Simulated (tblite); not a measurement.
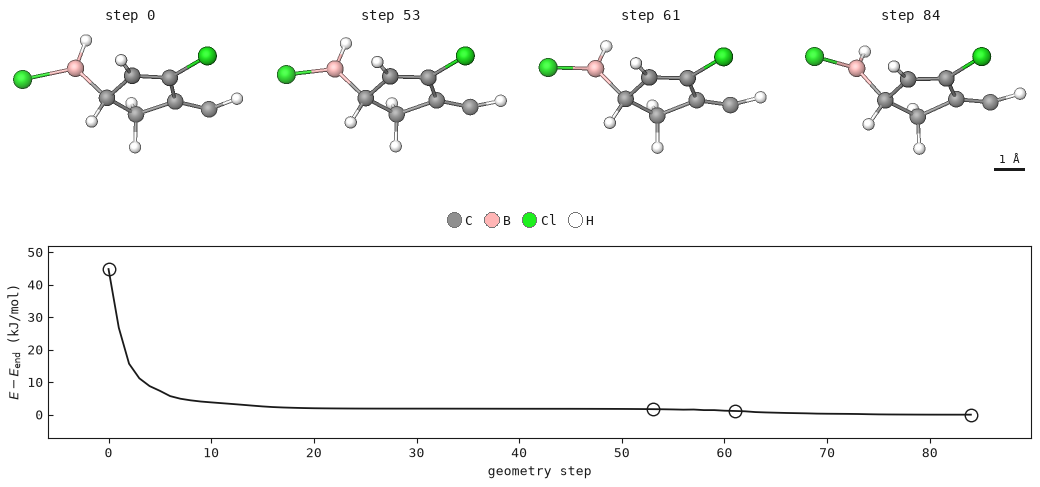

Frames of a relaxation of C$_{6}$H$_{6}$BCl$_{2}$ (multiplicity 2), marked on the history of the run. Style: ball-and-stick. Shown from a free direction.

Method: GFN2-xTB geometry optimisation, gas phase (tblite). 

What happens along the run?

Answer. The largest move after the best rigid fit is that of a Cl atom, 1.07 Å. Largest moves by element: Cl 1.07 Å, H 0.59 Å, C 0.24 Å, B 0.08 Å. Some distances before and after: B–Cl 1.843 → 1.687 Å, C–Cl 1.754 → 1.710 Å, C–H 1.096 → 1.062 Å, C–H 1.118 → 1.091 Å. Bond angles that change, for instance: C–C–H 121.5° → 141.1°, C–C–B 112.1° → 116.0°, C–C–C 109.2° → 105.3°. Among other motions, torsion angles change about B–C by about 40°. After 84 geometry steps the energy has fallen by 44.8 kJ/mol. From step 0 to 53: an H atom moves most (0.29 Å), energy −43.1 kJ/mol. From step 53 to 61: a Cl atom moves most (0.34 Å), energy −0.56 kJ/mol. From step 61 to 84: a Cl atom moves most (0.51 Å), energy −1.14 kJ/mol.

| step | E − E(0), kJ/mol |
| --- | --- |
| 0 | 0.00 |
| 1 | -18.06 |
| 2 | -29.13 |
| 3 | -33.62 |
| 4 | -36.01 |
| 5 | -37.47 |
| 6 | -39.09 |
| 7 | -39.90 |
| 8 | -40.40 |
| 9 | -40.77 |
| 10 | -41.03 |
| 14 | -42.02 |
| 18 | -42.69 |
| 22 | -42.89 |
| 26 | -42.94 |
| 29 | -42.95 |
| 33 | -42.96 |
| 37 | -42.97 |
| 41 | -42.99 |
| 45 | -43.00 |
| 49 | -43.03 |
| 53 | -43.11 |
| 57 | -43.23 |
| 61 | -43.67 |
| 65 | -44.20 |
| 68 | -44.40 |
| 72 | -44.57 |
| 76 | -44.75 |
| 80 | -44.80 |
| 84 | -44.81 |

The GFN2-xTB geometry optimisation behind this (15 atoms in its input) needed 0.71 s of wall time on one thread of Arm Neoverse V1, with a peak memory of 0.18 GiB. The host was shared, so the time is rough.
